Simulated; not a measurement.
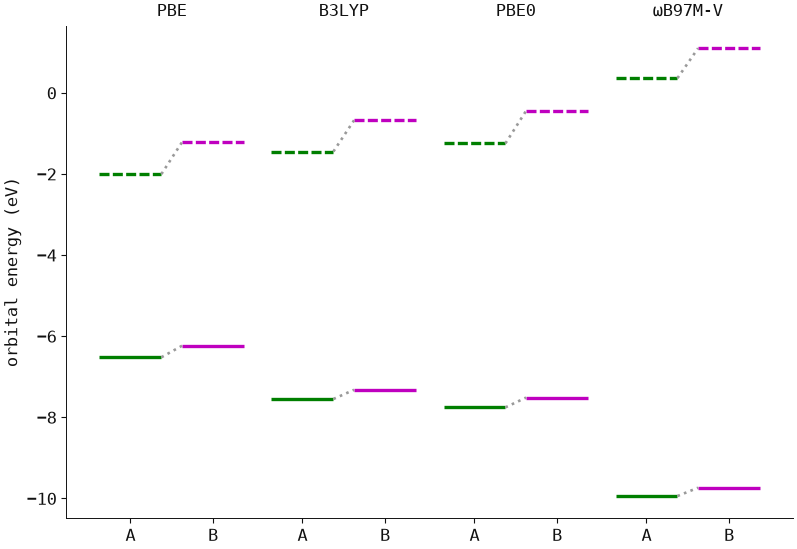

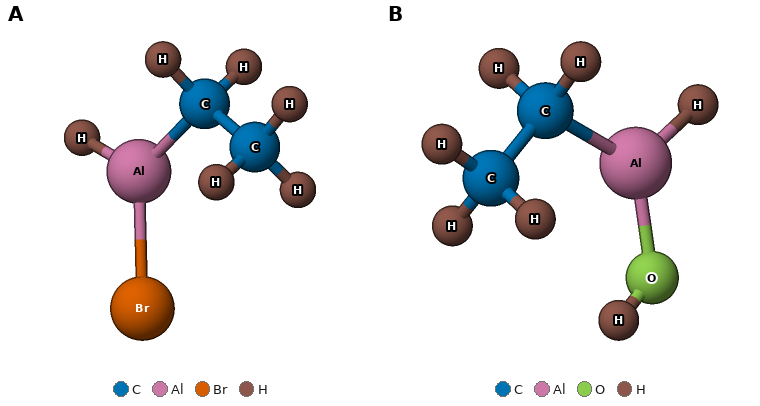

One change: A, C₂H₆AlBr (SMILES C[CH2][AlH][Br]), becomes B, C₂H₇AlO (SMILES C[CH2][AlH][OH]). Br on Al is replaced by OH. HOMO (solid) and LUMO (dashed) computed in def2-TZVPP at PBE0-D4/def2-TZVP geometries, both minima by their frequencies, gas phase. Empty levels above zero depend strongly on the basis.

### What does the change do to HOMO and LUMO?

PBE: the HOMO rises by 0.29 eV, the LUMO rises by 0.79 eV, and the separation goes from 4.52 to 5.02 eV. B3LYP: the HOMO rises by 0.23 eV, the LUMO rises by 0.77 eV, and the separation goes from 6.10 to 6.65 eV. PBE0: the HOMO rises by 0.24 eV, the LUMO rises by 0.80 eV, and the separation goes from 6.51 to 7.07 eV. ωB97M-V: the HOMO rises by 0.21 eV, the LUMO rises by 0.74 eV, and the separation goes from 10.30 to 10.84 eV.

### Do the functionals agree on the effect?

They agree on the direction for both levels; the HOMO shift lies between 0.21 and 0.29 eV and the LUMO shift between 0.74 and 0.80 eV, while the separations themselves differ by up to 5.8 eV between functionals.

Note: one conformer of each flexible molecule.
